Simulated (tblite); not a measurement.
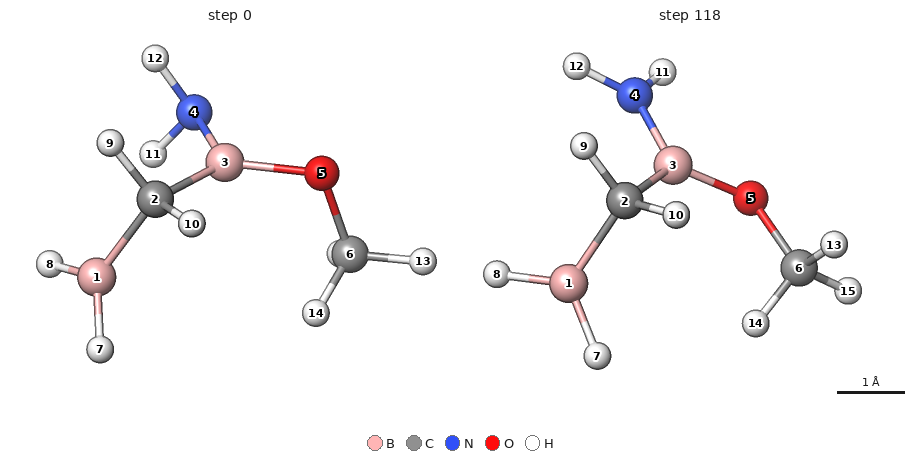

The structure of C2H9B2NO before (left) and after (right) a relaxation, at one scale.

Style: ball-and-stick. Shown at a tilt.

These are results of GFN2-xTB geometry optimisation, gas phase (tblite), not measurements. 

**Summarise the run.**

The energy falls by 1.692 eV in 118 geometry steps. H11 moves most after the best rigid fit: 1.44 Å. By element the largest moves are H 1.44 Å, O 1.26 Å, N 0.41 Å, B 0.40 Å, C 0.28 Å. Some distances before and after: B3–O5 1.484 → 1.359 Å, B3–N4 1.515 → 1.399 Å, N4–H12 1.052 → 1.003 Å, C2–H9 1.126 → 1.088 Å. Among the angles between lasting bonds that change: B3–N4–H12 107.1° → 124.1°, B3–O5–C6 108.4° → 124.0°, B3–N4–H11 108.6° → 121.8°. Among other motions, groups turn about O5–C6 by about 105°, B3–O5 by about 90°, C2–B3 by about 30°. The run took 0.58 s on 1 thread of Arm Neoverse V1 (shared host).
